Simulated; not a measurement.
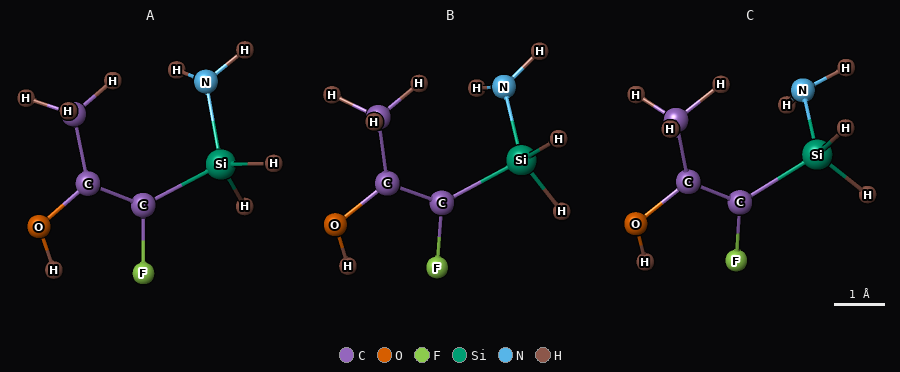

3 geometries from one relaxation of C₃H₈FNOSi, in shuffled order. A ball-and-stick model, seen from a free direction.

The run was meant to prepare an end point of a later path (inversion) calculation, from a guessed geometry; whether the relaxed structure still is that end point isn't judged here.

Theory: RKS BLYP/def2-SVP. Settings: no spin polarisation; force threshold 0.015 eV/Å; at most 40 steps.

Question: Order the frames from highest to lowest energy.

Answer: C, B, A. They are steps 0, 6, 17, at +17.6 kcal/mol, +0.79 kcal/mol relative to the last. Over 16 accepted moves (17 points after the start) the energy falls by 17.6 kcal/mol. The largest force component goes from 3.9 to 0.01 eV/Å. The line search rejected the trial step at point 10 of the run, counted from 0. An H atom moves most after the best rigid fit: 1.01 Å. By element the largest moves are H 1.01 Å, F 0.56 Å, N 0.50 Å, C 0.41 Å, Si 0.28 Å, O 0.26 Å. Some distances before and after: C–H 1.037 → 1.111 Å, N–Si 1.684 → 1.757 Å, C–H 1.174 → 1.105 Å, C–F 1.361 → 1.412 Å. Bond angles that change, for instance: N–Si–H 104.1° → 116.5°, Si–N–H 109.7° → 117.6°, C–Si–H 112.7° → 104.8°. Among other motions, groups turn about C–Si by about 40°. The run took 52 s on 2 threads of Intel(R) Xeon(R) Platinum 8488C (Sapphire Rapids), with other jobs on the host, peak memory 0.21 GiB.
